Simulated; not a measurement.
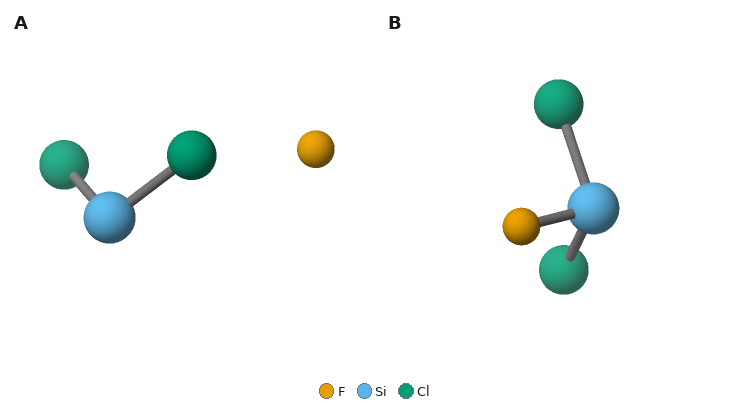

2 stationary structures of one formula. The species has charge −1 and is a spin singlet. Geometries: PBE-D4/def2-SVPD. Electronic energies: PBE-D4/def2-SVPD, without zero-point energy. No frequency run is at hand to confirm each as a minimum.

### Which is lowest in energy, and by how much?

B is lowest (Cs); A lies 314.8 kJ/mol above it (C1).

Cost: of two timed runs behind this (inputs of 4 atoms), the shorter needed 12 s of wall time and the longer 31 s, on 2 threads of Arm Neoverse V2. The hosts were shared, so the times are rough. The program was a development build.
